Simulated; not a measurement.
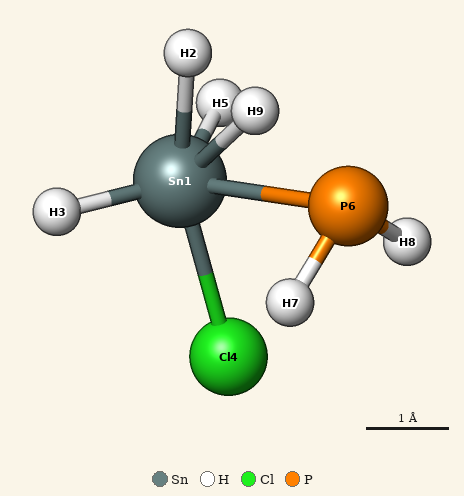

**Figure 1.** The structure as given in the input (ball-and-stick view, seen at a tilt; atoms are numbered from 1 in the order of the input). Sticks mark near contacts. Bond lengths as drawn: Cl–Sn 2.42 Å, H–P 1.41 Å, H–Sn 1.69 to 2.01 Å and P–Sn 2.92 Å.

# Run report: SnPH6Cl, molecular dynamics (part 1 of 3)

SnPH6Cl, computed with RHF/def2-SVP.

It belongs to a series of runs on one base structure; here: dynamics from the highest image of the converged band. Figures and captions count atoms from 1; the log counts them from 0 in places.

What the program printed:
```
Engine: dft, aarch64-unknown-linux-gnu
Functional definition: HF
  exchange = exact_x
  correlation = 0
1040 factors; integrals over basis functions are off by at most 3.4e-4 eV
mean field evaluation 1: about -27664.2877 eV, gradient 1.9e1 eV
mean field evaluation 2: about -27664.2936 eV, gradient 1.9e1 eV
mean field evaluation 4: about -27665.7920 eV, gradient 1.9e0 eV
mean field evaluation 8: about -27665.8166 eV, gradient 3.9e-4 eV
mean field -27665.81662172 eV, -1016.7000082843 hartree, gradient 8.1e-6 eV, S^2 0.000000; 0 other end points of the search recorded, 0 dependent functions left out
the calculation of the forces begins
reference -27665.81662172 eV, -1016.7000082843 hartree; 30, 30 occupied and 62, 62 virtual orbitals, 1040 factors
md step     0: t =     0.00 fs  T =   300.0 K  F+E_penalty+E_count = -27665.81662172 eV  E_kin = 0.271446 eV  conserved = -27665.54517572 eV  (29 SCF iters)
these checks for a lower state are left out or cut short: starts, cluster_reference, orbital_swaps, neighbouring_geometries, increment
1040 factors; integrals over basis functions are off by at most 3.3e-4 eV
mean field evaluation 16: about -27665.8123 eV, gradient 1.6e-4 eV
mean field -27665.81226229 eV, -1016.6998480781 hartree, gradient 8.0e-6 eV, S^2 0.000000; 0 other end points of the search recorded, 0 dependent functions left out
the calculation of the forces begins
reference -27665.81226229 eV, -1016.6998480781 hartree; 30, 30 occupied and 62, 62 virtual orbitals, 1040 factors
md step     1: t =     0.50 fs  T =   295.3 K  F+E_penalty+E_count = -27665.81226229 eV  E_kin = 0.267154 eV  conserved = -27665.54510874 eV  (28 SCF iters)
[... from here on the SCF iterations and repeated set-up lines of each step are left out, up to the last step ...]
md step     2: t =     1.00 fs  T =   282.7 K  F+E_penalty+E_count = -27665.80079788 eV  E_kin = 0.255830 eV  conserved = -27665.54496761 eV  (28 SCF iters)
md step     3: t =     1.50 fs  T =   264.8 K  F+E_penalty+E_count = -27665.78440760 eV  E_kin = 0.239626 eV  conserved = -27665.54478151 eV  (28 SCF iters)
md step     4: t =     2.00 fs  T =   244.7 K  F+E_penalty+E_count = -27665.76601217 eV  E_kin = 0.221432 eV  conserved = -27665.54458038 eV  (28 SCF iters)
md step     5: t =     2.50 fs  T =   225.9 K  F+E_penalty+E_count = -27665.74879571 eV  E_kin = 0.204405 eV  conserved = -27665.54439031 eV  (28 SCF iters)
md step     6: t =     3.00 fs  T =   211.7 K  F+E_penalty+E_count = -27665.73578704 eV  E_kin = 0.191557 eV  conserved = -27665.54422980 eV  (26 SCF iters)
md step     7: t =     3.50 fs  T =   205.0 K  F+E_penalty+E_count = -27665.72955971 eV  E_kin = 0.185452 eV  conserved = -27665.54410782 eV  (27 SCF iters)
md step     8: t =     4.00 fs  T =   207.8 K  F+E_penalty+E_count = -27665.73208523 eV  E_kin = 0.188061 eV  conserved = -27665.54402406 eV  (27 SCF iters)
md step     9: t =     4.50 fs  T =   221.9 K  F+E_penalty+E_count = -27665.74474440 eV  E_kin = 0.200775 eV  conserved = -27665.54396948 eV  (28 SCF iters)
md step    10: t =     5.00 fs  T =   248.2 K  F+E_penalty+E_count = -27665.76847526 eV  E_kin = 0.224543 eV  conserved = -27665.54393232 eV  (26 SCF iters)
md step    11: t =     5.50 fs  T =   287.4 K  F+E_penalty+E_count = -27665.80398494 eV  E_kin = 0.260079 eV  conserved = -27665.54390548 eV  (26 SCF iters)
md step    12: t =     6.00 fs  T =   340.4 K  F+E_penalty+E_count = -27665.85190766 eV  E_kin = 0.308009 eV  conserved = -27665.54389861 eV  (27 SCF iters)
md step    13: t =     6.50 fs  T =   407.6 K  F+E_penalty+E_count = -27665.91272617 eV  E_kin = 0.368773 eV  conserved = -27665.54395357 eV  (27 SCF iters)
md step    14: t =     7.00 fs  T =   488.6 K  F+E_penalty+E_count = -27665.98622512 eV  E_kin = 0.442066 eV  conserved = -27665.54415879 eV  (27 SCF iters)
md step    15: t =     7.50 fs  T =   580.9 K  F+E_penalty+E_count = -27666.07027181 eV  E_kin = 0.525624 eV  conserved = -27665.54464774 eV  (27 SCF iters)
md step    16: t =     8.00 fs  T =   677.9 K  F+E_penalty+E_count = -27666.15895289 eV  E_kin = 0.613389 eV  conserved = -27665.54556343 eV  (27 SCF iters)
md step    17: t =     8.50 fs  T =   766.6 K  F+E_penalty+E_count = -27666.24063697 eV  E_kin = 0.693674 eV  conserved = -27665.54696302 eV  (26 SCF iters)
md step    18: t =     9.00 fs  T =   827.5 K  F+E_penalty+E_count = -27666.29741689 eV  E_kin = 0.748756 eV  conserved = -27665.54866073 eV  (26 SCF iters)
md step    19: t =     9.50 fs  T =   838.0 K  F+E_penalty+E_count = -27666.30829134 eV  E_kin = 0.758234 eV  conserved = -27665.55005698 eV  (25 SCF iters)
md step    20: t =    10.00 fs  T =   782.8 K  F+E_penalty+E_count = -27666.25842664 eV  E_kin = 0.708286 eV  conserved = -27665.55014024 eV  (26 SCF iters)
md step    21: t =    10.50 fs  T =   669.5 K  F+E_penalty+E_count = -27666.15379465 eV  E_kin = 0.605765 eV  conserved = -27665.54802923 eV  (28 SCF iters)
md step    22: t =    11.00 fs  T =   539.8 K  F+E_penalty+E_count = -27666.03252213 eV  E_kin = 0.488396 eV  conserved = -27665.54412587 eV  (25 SCF iters)
md step    23: t =    11.50 fs  T =   459.6 K  F+E_penalty+E_count = -27665.95665823 eV  E_kin = 0.415891 eV  conserved = -27665.54076681 eV  (26 SCF iters)
md step    24: t =    12.00 fs  T =   482.5 K  F+E_penalty+E_count = -27665.97720277 eV  E_kin = 0.436580 eV  conserved = -27665.54062255 eV  (26 SCF iters)
md step    25: t =    12.50 fs  T =   610.5 K  F+E_penalty+E_count = -27666.09622505 eV  E_kin = 0.552353 eV  conserved = -27665.54387160 eV  (26 SCF iters)
md step    26: t =    13.00 fs  T =   791.7 K  F+E_penalty+E_count = -27666.26435009 eV  E_kin = 0.716352 eV  conserved = -27665.54799828 eV  (25 SCF iters)
md step    27: t =    13.50 fs  T =   956.9 K  F+E_penalty+E_count = -27666.41635167 eV  E_kin = 0.865838 eV  conserved = -27665.55051408 eV  (26 SCF iters)
md step    28: t =    14.00 fs  T =  1058.2 K  F+E_penalty+E_count = -27666.50823999 eV  E_kin = 0.957441 eV  conserved = -27665.55079861 eV  (26 SCF iters)
md step    29: t =    14.50 fs  T =  1082.3 K  F+E_penalty+E_count = -27666.52889429 eV  E_kin = 0.979281 eV  conserved = -27665.54961363 eV  (26 SCF iters)
md step    30: t =    15.00 fs  T =  1042.0 K  F+E_penalty+E_count = -27666.49078839 eV  E_kin = 0.942845 eV  conserved = -27665.54794384 eV  (26 SCF iters)
md step    31: t =    15.50 fs  T =   960.9 K  F+E_penalty+E_count = -27666.41584523 eV  E_kin = 0.869434 eV  conserved = -27665.54641127 eV  (26 SCF iters)
md step    32: t =    16.00 fs  T =   862.5 K  F+E_penalty+E_count = -27666.32566249 eV  E_kin = 0.780409 eV  conserved = -27665.54525387 eV  (26 SCF iters)
md step    33: t =    16.50 fs  T =   765.6 K  F+E_penalty+E_count = -27666.23725484 eV  E_kin = 0.692771 eV  conserved = -27665.54448354 eV  (26 SCF iters)
md step    34: t =    17.00 fs  T =   683.3 K  F+E_penalty+E_count = -27666.16232138 eV  E_kin = 0.618298 eV  conserved = -27665.54402368 eV  (27 SCF iters)
md step    35: t =    17.50 fs  T =   623.6 K  F+E_penalty+E_count = -27666.10804508 eV  E_kin = 0.564259 eV  conserved = -27665.54378604 eV  (27 SCF iters)
md step    36: t =    18.00 fs  T =   590.8 K  F+E_penalty+E_count = -27666.07823746 eV  E_kin = 0.534536 eV  conserved = -27665.54370110 eV  (27 SCF iters)
md step    37: t =    18.50 fs  T =   586.4 K  F+E_penalty+E_count = -27666.07430083 eV  E_kin = 0.530574 eV  conserved = -27665.54372711 eV  (27 SCF iters)
md step    38: t =    19.00 fs  T =   610.1 K  F+E_penalty+E_count = -27666.09583669 eV  E_kin = 0.551989 eV  conserved = -27665.54384791 eV  (27 SCF iters)
md step    39: t =    19.50 fs  T =   659.6 K  F+E_penalty+E_count = -27666.14090046 eV  E_kin = 0.596832 eV  conserved = -27665.54406802 eV  (26 SCF iters)
md step    40: t =    20.00 fs  T =   731.1 K  F+E_penalty+E_count = -27666.20596169 eV  E_kin = 0.661554 eV  conserved = -27665.54440811 eV  (26 SCF iters)
md step    41: t =    20.50 fs  T =   818.7 K  F+E_penalty+E_count = -27666.28564095 eV  E_kin = 0.740741 eV  conserved = -27665.54489983 eV  (26 SCF iters)
md step    42: t =    21.00 fs  T =   913.7 K  F+E_penalty+E_count = -27666.37231271 eV  E_kin = 0.826736 eV  conserved = -27665.54557686 eV  (26 SCF iters)
md step    43: t =    21.50 fs  T =  1004.9 K  F+E_penalty+E_count = -27666.45574017 eV  E_kin = 0.909289 eV  conserved = -27665.54645104 eV  (30 SCF iters)
md step    44: t =    22.00 fs  T =  1078.3 K  F+E_penalty+E_count = -27666.52312684 eV  E_kin = 0.975666 eV  conserved = -27665.54746053 eV  (26 SCF iters)
md step    45: t =    22.50 fs  T =  1118.4 K  F+E_penalty+E_count = -27666.56036297 eV  E_kin = 1.011971 eV  conserved = -27665.54839148 eV  (26 SCF iters)
md step    46: t =    23.00 fs  T =  1112.7 K  F+E_penalty+E_count = -27666.55558341 eV  E_kin = 1.006775 eV  conserved = -27665.54880889 eV  (26 SCF iters)
md step    47: t =    23.50 fs  T =  1058.3 K  F+E_penalty+E_count = -27666.50575093 eV  E_kin = 0.957604 eV  conserved = -27665.54814726 eV  (25 SCF iters)
md step    48: t =    24.00 fs  T =   970.8 K  F+E_penalty+E_count = -27666.42452607 eV  E_kin = 0.878402 eV  conserved = -27665.54612408 eV  (26 SCF iters)
md step    49: t =    24.50 fs  T =   886.2 K  F+E_penalty+E_count = -27666.34520331 eV  E_kin = 0.801849 eV  conserved = -27665.54335383 eV  (25 SCF iters)
md step    50: t =    25.00 fs  T =   850.0 K  F+E_penalty+E_count = -27666.31050577 eV  E_kin = 0.769090 eV  conserved = -27665.54141614 eV  (25 SCF iters)
md step    51: t =    25.50 fs  T =   892.7 K  F+E_penalty+E_count = -27666.34943585 eV  E_kin = 0.807712 eV  conserved = -27665.54172412 eV  (26 SCF iters)
md step    52: t =    26.00 fs  T =  1009.4 K  F+E_penalty+E_count = -27666.45740993 eV  E_kin = 0.913288 eV  conserved = -27665.54412169 eV  (26 SCF iters)
md step    53: t =    26.50 fs  T =  1162.1 K  F+E_penalty+E_count = -27666.59852443 eV  E_kin = 1.051506 eV  conserved = -27665.54701797 eV  (26 SCF iters)
md step    54: t =    27.00 fs  T =  1303.3 K  F+E_penalty+E_count = -27666.72811284 eV  E_kin = 1.179228 eV  conserved = -27665.54888492 eV  (26 SCF iters)
md step    55: t =    27.50 fs  T =  1399.2 K  F+E_penalty+E_count = -27666.81529697 eV  E_kin = 1.266038 eV  conserved = -27665.54925919 eV  (26 SCF iters)
md step    56: t =    28.00 fs  T =  1439.5 K  F+E_penalty+E_count = -27666.85099505 eV  E_kin = 1.302453 eV  conserved = -27665.54854187 eV  (26 SCF iters)
md step    57: t =    28.50 fs  T =  1432.1 K  F+E_penalty+E_count = -27666.84311213 eV  E_kin = 1.295752 eV  conserved = -27665.54736034 eV  (26 SCF iters)
md step    58: t =    29.00 fs  T =  1394.1 K  F+E_penalty+E_count = -27666.80762876 eV  E_kin = 1.261452 eV  conserved = -27665.54617691 eV  (25 SCF iters)
md step    59: t =    29.50 fs  T =  1344.3 K  F+E_penalty+E_count = -27666.76154633 eV  E_kin = 1.216332 eV  conserved = -27665.54521479 eV  (25 SCF iters)
md step    60: t =    30.00 fs  T =  1298.2 K  F+E_penalty+E_count = -27666.71917305 eV  E_kin = 1.174642 eV  conserved = -27665.54453142 eV  (26 SCF iters)
md step    61: t =    30.50 fs  T =  1267.5 K  F+E_penalty+E_count = -27666.69094049 eV  E_kin = 1.146840 eV  conserved = -27665.54410077 eV  (26 SCF iters)
md step    62: t =    31.00 fs  T =  1259.6 K  F+E_penalty+E_count = -27666.68356787 eV  E_kin = 1.139696 eV  conserved = -27665.54387195 eV  (26 SCF iters)
md step    63: t =    31.50 fs  T =  1278.6 K  F+E_penalty+E_count = -27666.70070176 eV  E_kin = 1.156904 eV  conserved = -27665.54379795 eV  (26 SCF iters)
md step    64: t =    32.00 fs  T =  1325.9 K  F+E_penalty+E_count = -27666.74356106 eV  E_kin = 1.199713 eV  conserved = -27665.54384781 eV  (26 SCF iters)
md step    65: t =    32.50 fs  T =  1400.7 K  F+E_penalty+E_count = -27666.81138294 eV  E_kin = 1.267374 eV  conserved = -27665.54400919 eV  (26 SCF iters)
md step    66: t =    33.00 fs  T =  1500.1 K  F+E_penalty+E_count = -27666.90161502 eV  E_kin = 1.357328 eV  conserved = -27665.54428703 eV  (26 SCF iters)
md step    67: t =    33.50 fs  T =  1619.3 K  F+E_penalty+E_count = -27667.00986507 eV  E_kin = 1.465164 eV  conserved = -27665.54470110 eV  (28 SCF iters)
md step    68: t =    34.00 fs  T =  1751.0 K  F+E_penalty+E_count = -27667.12964548 eV  E_kin = 1.584362 eV  conserved = -27665.54528366 eV  (25 SCF iters)
md step    69: t =    34.50 fs  T =  1885.4 K  F+E_penalty+E_count = -27667.25197530 eV  E_kin = 1.705906 eV  conserved = -27665.54606928 eV  (25 SCF iters)
md step    70: t =    35.00 fs  T =  2009.2 K  F+E_penalty+E_count = -27667.36500760 eV  E_kin = 1.817936 eV  conserved = -27665.54707179 eV  (25 SCF iters)
md step    71: t =    35.50 fs  T =  2106.3 K  F+E_penalty+E_count = -27667.45407513 eV  E_kin = 1.905847 eV  conserved = -27665.54822813 eV  (25 SCF iters)
md step    72: t =    36.00 fs  T =  2159.2 K  F+E_penalty+E_count = -27667.50298502 eV  E_kin = 1.953671 eV  conserved = -27665.54931368 eV  (25 SCF iters)
md step    73: t =    36.50 fs  T =  2152.8 K  F+E_penalty+E_count = -27667.49779149 eV  E_kin = 1.947932 eV  conserved = -27665.54985903 eV  (25 SCF iters)
md step    74: t =    37.00 fs  T =  2083.0 K  F+E_penalty+E_count = -27667.43396447 eV  E_kin = 1.884738 eV  conserved = -27665.54922677 eV  (25 SCF iters)
md step    75: t =    37.50 fs  T =  1965.4 K  F+E_penalty+E_count = -27667.32535971 eV  E_kin = 1.778313 eV  conserved = -27665.54704700 eV  (25 SCF iters)
md step    76: t =    38.00 fs  T =  1839.5 K  F+E_penalty+E_count = -27667.20837085 eV  E_kin = 1.664456 eV  conserved = -27665.54391435 eV  (25 SCF iters)
md step    77: t =    38.50 fs  T =  1757.5 K  F+E_penalty+E_count = -27667.13179945 eV  E_kin = 1.590254 eV  conserved = -27665.54154521 eV  (26 SCF iters)
md step    78: t =    39.00 fs  T =  1757.2 K  F+E_penalty+E_count = -27667.13151585 eV  E_kin = 1.589941 eV  conserved = -27665.54157435 eV  (26 SCF iters)
md step    79: t =    39.50 fs  T =  1838.3 K  F+E_penalty+E_count = -27667.20728824 eV  E_kin = 1.663351 eV  conserved = -27665.54393769 eV  (25 SCF iters)
md step    80: t =    40.00 fs  T =  1963.6 K  F+E_penalty+E_count = -27667.32362862 eV  E_kin = 1.776693 eV  conserved = -27665.54693534 eV  (25 SCF iters)
md step    81: t =    40.50 fs  T =  2083.3 K  F+E_penalty+E_count = -27667.43386301 eV  E_kin = 1.884974 eV  conserved = -27665.54888854 eV  (25 SCF iters)
md step    82: t =    41.00 fs  T =  2161.4 K  F+E_penalty+E_count = -27667.50499791 eV  E_kin = 1.955717 eV  conserved = -27665.54928136 eV  (25 SCF iters)
md step    83: t =    41.50 fs  T =  2186.3 K  F+E_penalty+E_count = -27667.52676552 eV  E_kin = 1.978220 eV  conserved = -27665.54854595 eV  (25 SCF iters)
md step    84: t =    42.00 fs  T =  2165.3 K  F+E_penalty+E_count = -27667.50656435 eV  E_kin = 1.959210 eV  conserved = -27665.54735448 eV  (25 SCF iters)
md step    85: t =    42.50 fs  T =  2115.1 K  F+E_penalty+E_count = -27667.45994582 eV  E_kin = 1.913752 eV  conserved = -27665.54619384 eV  (25 SCF iters)
md step    86: t =    43.00 fs  T =  2053.3 K  F+E_penalty+E_count = -27667.40316650 eV  E_kin = 1.857873 eV  conserved = -27665.54529324 eV  (25 SCF iters)
md step    87: t =    43.50 fs  T =  1994.5 K  F+E_penalty+E_count = -27667.34934768 eV  E_kin = 1.804643 eV  conserved = -27665.54470462 eV  (25 SCF iters)
md step    88: t =    44.00 fs  T =  1948.4 K  F+E_penalty+E_count = -27667.30734614 eV  E_kin = 1.762958 eV  conserved = -27665.54438830 eV  (25 SCF iters)
md step    89: t =    44.50 fs  T =  1920.7 K  F+E_penalty+E_count = -27667.28212362 eV  E_kin = 1.737855 eV  conserved = -27665.54426834 eV  (25 SCF iters)
md step    90: t =    45.00 fs  T =  1913.7 K  F+E_penalty+E_count = -27667.27578091 eV  E_kin = 1.731526 eV  conserved = -27665.54425449 eV  (27 SCF iters)
md step    91: t =    45.50 fs  T =  1928.1 K  F+E_penalty+E_count = -27667.28882097 eV  E_kin = 1.744553 eV  conserved = -27665.54426818 eV  (26 SCF iters)
md step    92: t =    46.00 fs  T =  1964.0 K  F+E_penalty+E_count = -27667.32130748 eV  E_kin = 1.777052 eV  conserved = -27665.54425554 eV  (26 SCF iters)
md step    93: t =    46.50 fs  T =  2021.9 K  F+E_penalty+E_count = -27667.37363254 eV  E_kin = 1.829419 eV  conserved = -27665.54421395 eV  (26 SCF iters)
md step    94: t =    47.00 fs  T =  2102.4 K  F+E_penalty+E_count = -27667.44653729 eV  E_kin = 1.902333 eV  conserved = -27665.54420432 eV  (26 SCF iters)
md step    95: t =    47.50 fs  T =  2205.8 K  F+E_penalty+E_count = -27667.54016564 eV  E_kin = 1.995815 eV  conserved = -27665.54435089 eV  (26 SCF iters)
md step    96: t =    48.00 fs  T =  2329.1 K  F+E_penalty+E_count = -27667.65221835 eV  E_kin = 2.107410 eV  conserved = -27665.54480881 eV  (26 SCF iters)
```

Time and hardware: the run behind this (9 atoms in its input) needed 7.6 min of wall time on one thread of Arm Neoverse V1, with a peak memory of 0.19 GiB. The command was `dft run input.yaml --threads 1 --pin off --max-ram 2048MiB --backend cpu --events-out ev --progress --plain --runs-dir out`. The host was shared with other jobs. The program was a development build.
